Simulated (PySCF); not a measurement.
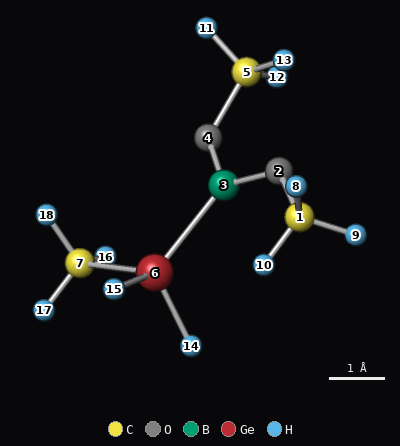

*The structure as given in the input (ball-and-stick view, seen at a tilt; atoms are numbered from 1 in the order of the input). Sticks mark near contacts.*

Bond lengths as drawn: B–Ge 2.04 Å, B–O 1.34 to 1.35 Å, C–Ge 1.97 Å, C–H 1.09 to 1.10 Å, C–O 1.40 to 1.41 Å and Ge–H 1.52 Å.

Run report: C3H11BGeO2, excited-state calculation

System: C3H11BGeO2, SMILES CO[B](OC)[GeH2][CH3].
Method: TDDFT OLYP/def2-SVPD, vertical, gas phase, core orbitals frozen in the response (PySCF 2.14.0).

The run did not end well. The geometry comes from this level: GFN2-xTB.

Input:
```
{"job": {"kind": "uv", "xc": "OLYP", "basis": "def2-SVPD", "nstates": 6, "ntriplets": 2, "tda": false, "scf": {"diis": false, "max_cycle": 83}}, "charge": 0, "multiplicity": 1}
C     -1.616638     2.176082     0.040632
O     -1.587526     0.781378     0.175171
B     -0.461607     0.040808     0.143253
O     -0.533313    -1.294294     0.283135
C     -1.732420    -2.020728     0.460364
Ge     1.473524     0.638741    -0.100272
C      2.747111    -0.857863     0.031283
H     -2.092592     2.605921     0.925163
H     -2.205918     2.433712    -0.842675
H     -0.607367     2.588636    -0.065886
H     -1.603309    -2.691324     1.311839
H     -1.921856    -2.612336    -0.437983
H     -2.571799    -1.348330     0.639044
H      1.773932     1.338645    -1.411341
H      1.967180     1.700880     0.864246
H      2.514369    -1.614751    -0.712902
H      3.772445    -0.533533    -0.119008
H      2.677025    -1.325325     1.010001
```

The first line tells a small driver script what to run in PySCF; the rest is the geometry in Å.

Machine: 1 CPU thread, shared host.

Run as:
```bash
OMP_NUM_THREADS=1 python <driver script> task.json out
```

What the program printed:
```
final grid: 139384 points
cycle   1  E = -2373.1345645336  dE = -6.251e-02  |g| = 9.501e-01  |ddm| = 6.549e+00
cycle   2  E = -2372.5544362099  dE =  5.801e-01  |g| = 1.900e+00  |ddm| = 3.324e+00
cycle   3  E = -2371.1999185854  dE =  1.355e+00  |g| = 3.246e+00  |ddm| = 4.927e+00
cycle   4  E = -2354.4252392123  dE =  1.677e+01  |g| = 6.561e+00  |ddm| = 2.401e+02
cycle   5  E = -2183.2155185829  dE =  1.712e+02  |g| = 1.978e+01  |ddm| = 2.338e+02
cycle   6  E = -2120.4125865326  dE =  6.280e+01  |g| = 1.318e+01  |ddm| = 4.780e+02
cycle   7  E = -1880.1337605498  dE =  2.403e+02  |g| = 2.256e+01  |ddm| = 4.744e+02
cycle   8  E = -2036.8305377869  dE = -1.567e+02  |g| = 1.255e+01  |ddm| = 5.143e+02
cycle   9  E = -1826.8249251101  dE =  2.100e+02  |g| = 2.159e+01  |ddm| = 5.319e+02
cycle  10  E = -1968.2097621001  dE = -1.414e+02  |g| = 1.400e+01  |ddm| = 4.971e+02
[... 63 cycles left out ...]
cycle  74  E = -1883.6250666144  dE = -8.006e+01  |g| = 1.478e+01  |ddm| = 5.297e+02
cycle  75  E = -1803.5695701698  dE =  8.006e+01  |g| = 2.104e+01  |ddm| = 5.297e+02
cycle  76  E = -1883.6250666144  dE = -8.006e+01  |g| = 1.478e+01  |ddm| = 5.297e+02
cycle  77  E = -1803.5695701698  dE =  8.006e+01  |g| = 2.104e+01  |ddm| = 5.297e+02
cycle  78  E = -1883.6250666143  dE = -8.006e+01  |g| = 1.478e+01  |ddm| = 5.297e+02
cycle  79  E = -1803.5695701697  dE =  8.006e+01  |g| = 2.104e+01  |ddm| = 5.297e+02
cycle  80  E = -1883.6250666144  dE = -8.006e+01  |g| = 1.478e+01  |ddm| = 5.297e+02
cycle  81  E = -1803.5695701698  dE =  8.006e+01  |g| = 2.104e+01  |ddm| = 5.297e+02
cycle  82  E = -1883.6250666144  dE = -8.006e+01  |g| = 1.478e+01  |ddm| = 5.297e+02
cycle  83  E = -1803.5695701698  dE =  8.006e+01  |g| = 2.104e+01  |ddm| = 5.297e+02
SCF not converged, last energy = -1803.5695701698
```

Outcome:

```csv
quantity,value
outcome,not converged
total energy,−1803.569570 hartree
HOMO,−130.71 eV
LUMO,−129.66 eV
dipole moment,550.06 D
wall time,3 min
peak memory,0.65 GiB
```

What went wrong:

Some settings of this run were drawn to be unusual or wrong. The run did not converge. At least one of its steps failed, so the values that rest on that step are not results. Spin–orbit coupling is left out, which matters for the heavy atoms.

Hardware used: one thread of Intel Xeon 6975P-C. The machine was shared with other jobs.
